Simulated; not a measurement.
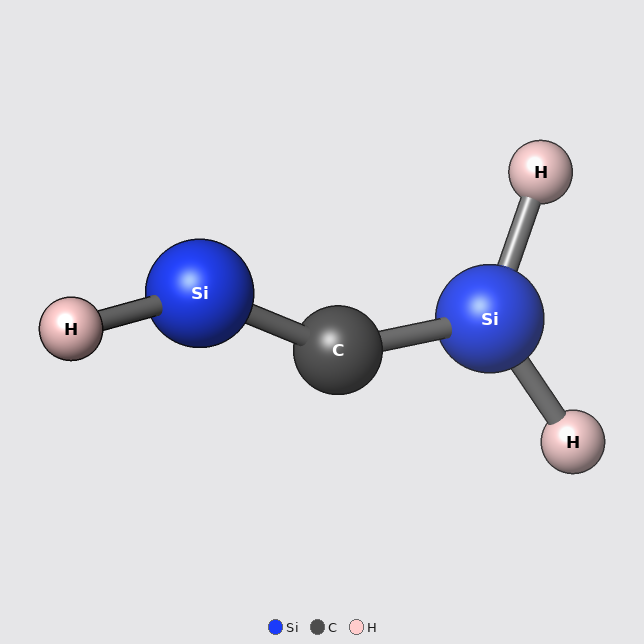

State: charge +1, singlet. The computed structure is the end point of a PBE0-D4/def2-TZVP optimisation. No frequency run is at hand to confirm it as a minimum. Method: RKS PBE0-D4/def2-TZVPP.

Predict the main results.

The species is CH3Si2(+).
- HOMO energy (Kohn–Sham orbital): −12.73 eV
- LUMO energy (Kohn–Sham orbital): −8.28 eV
- HOMO–LUMO gap: 4.45 eV

Cost: a run of the PBE0-D4/def2-TZVPP calculation behind this (6 atoms in its input) took 1.4 s of wall time on 2 threads of Arm Neoverse V2. The host was shared, and the program was a development build.
